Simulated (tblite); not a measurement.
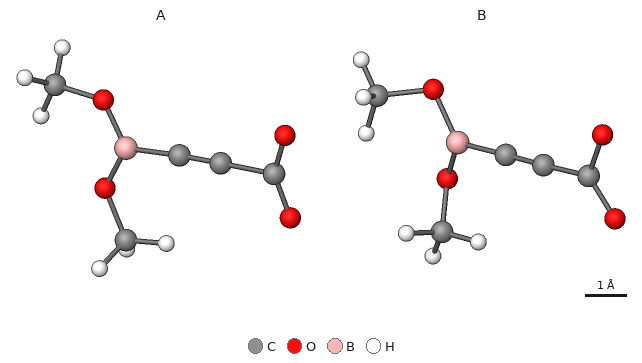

Two geometries of C$_{5}$H$_{6}$BO$_{4}$ (multiplicity 2), drawn at one scale. One is the start of a relaxation, the other its converged end. Style: ball-and-stick. Shown at a tilt.

All numbers below come from tblite, GFN2-xTB geometry optimisation, gas phase. 

> Which of the two is the end point?

Structure A is the relaxed one. An H atom moves most after the best rigid fit: 0.96 Å. By element the largest moves are H 0.96 Å, O 0.90 Å, B 0.41 Å, C 0.28 Å. Near-neighbour distances that change, for instance: C–O 1.411 → 1.208 Å, B–O 1.473 → 1.343 Å, B–O 1.463 → 1.333 Å, C–C 1.434 → 1.547 Å. Bond angles that change, for instance: O–C–O 120.4° → 141.9°, C–O–B 110.0° → 127.1°, B–O–C 108.3° → 124.6°. Among other motions, groups turn about B–O by about 50°, C–O by about 50°, B–O by about 45°. The energy falls by 232.5 kJ/mol in 87 geometry steps. The run took 0.62 s on 1 thread of Arm Neoverse V1, on a shared host.
